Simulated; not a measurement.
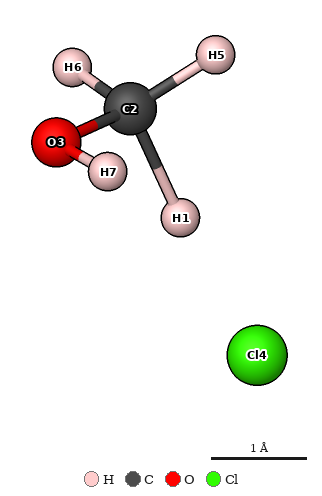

Starting structure of CH4ClO (multiplicity 2). The picture is a ball-and-stick view, seen from a free direction.

The reaction that was planned forms H1–Cl4 and breaks H1–C2 (atoms numbered from 1 in input order).

Theory: UKS PBE0-D4/def2-SVP.

Input
```yaml
crystal:
  periodic: [false, false, false]
  atoms:
    - {symbol: H, position_ang: [-0.855700, -0.453500, -0.089900]}
    - {symbol: C, position_ang: [0.364900, -0.043100, 0.431300]}
    - {symbol: O, position_ang: [1.198100, 0.288300, -0.593900]}
    - {symbol: Cl, position_ang: [-2.440300, -0.761100, -0.775400]}
    - {symbol: H, position_ang: [0.069000, 0.772800, 1.087500]}
    - {symbol: H, position_ang: [0.739100, -0.920000, 0.947500]}
    - {symbol: H, position_ang: [0.924900, 1.116500, -1.007200]}
basis:
  gaussian: {orbitals: def2-SVP}
magnetization: {spin_polarized: true, initial_magnetization: 1}
hamiltonian: {xc: pbe0, dispersion: d4}
relax: {f_tol: 0.08, max_steps: 120, escape_saddle: false, constraints: [{distance: [0, 3]}, {distance: [0, 1]}]}
```

### Where does the constrained relaxation end?

The atom that moves furthest after the best rigid fit is H5 (0.074 Å). Largest moves by element: H 0.074 Å, Cl 0.056 Å, C 0.028 Å, O 0.012 Å. Among the contacts that change: C2–O3 1.362 → 1.345 Å, C2–H5 1.088 → 1.103 Å, C2–H6 1.084 → 1.098 Å. Among the angles between lasting bonds that change: H1–C2–H5 102.1° → 99.5°, H1–C2–H6 104.1° → 101.5°. The optimiser took 4 steps.

Final geometry:

```xyz
7

H    -0.8324   -0.5137   -0.0880
C     0.3781   -0.0446    0.4065
O     1.2101    0.2899   -0.5963
Cl   -2.4473   -0.7177   -0.7407
H     0.0085    0.7753    1.0448
H     0.7447   -0.9207    0.9575
H     0.9382    1.1314   -0.9837
```

After the run, drawn alike:

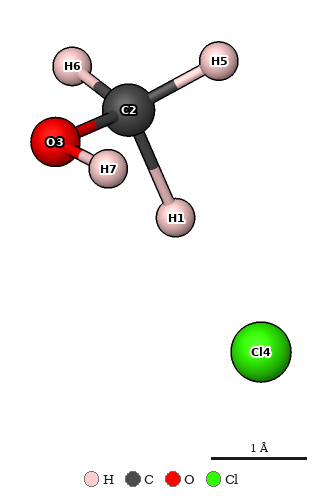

Run time: the PBE0-D4/def2-SVP run behind this (7 atoms in its input) took 4.5 s on 4 threads (processor not recorded). The program was a development build.
